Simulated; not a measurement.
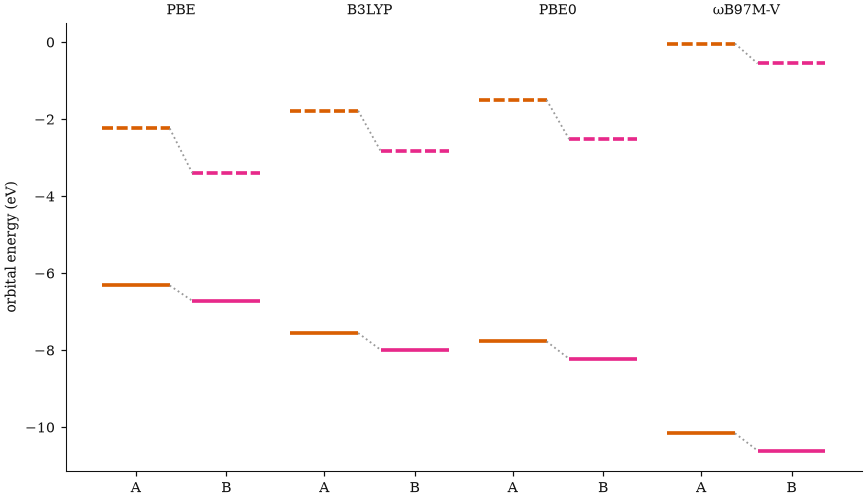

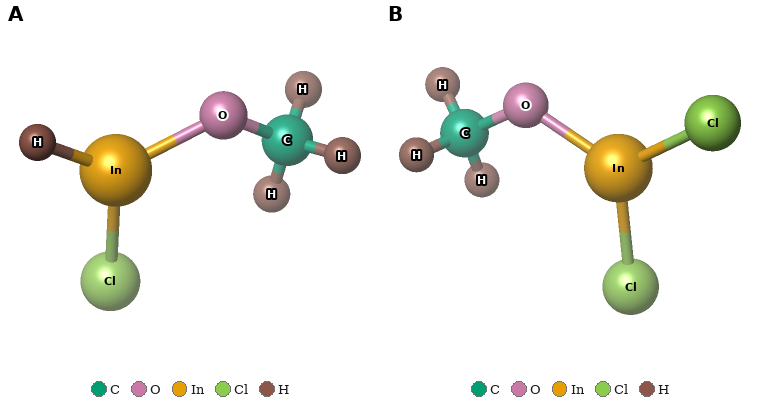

One change: A, CH₄ClInO (SMILES C[O][InH][Cl]), becomes B, CH₃Cl₂InO (SMILES C[O][In]([Cl])[Cl]). H on In is replaced by Cl. HOMO (solid) and LUMO (dashed) computed in def2-TZVPP at PBE0-D4/def2-TZVP geometries, both minima by their frequencies, gas phase.

What does the change do to HOMO and LUMO?

Answer. PBE: the HOMO falls by 0.40 eV, the LUMO falls by 1.16 eV, and the separation goes from 4.08 to 3.32 eV. B3LYP: the HOMO falls by 0.44 eV, the LUMO falls by 1.05 eV, and the separation goes from 5.77 to 5.16 eV. PBE0: the HOMO falls by 0.45 eV, the LUMO falls by 1.02 eV, and the separation goes from 6.27 to 5.71 eV. ωB97M-V: the HOMO falls by 0.45 eV, the LUMO falls by 0.52 eV, and the separation goes from 10.12 to 10.05 eV.

Do the functionals agree on the effect?

Answer. They agree on the direction for both levels; the HOMO shift lies between −0.45 and −0.40 eV and the LUMO shift between −1.16 and −0.52 eV, while the separations themselves differ by up to 6.7 eV between functionals.

Caveats: core potentials past krypton; spin-orbit coupling is left out, and with In it can shift these values; one conformer of each flexible molecule.
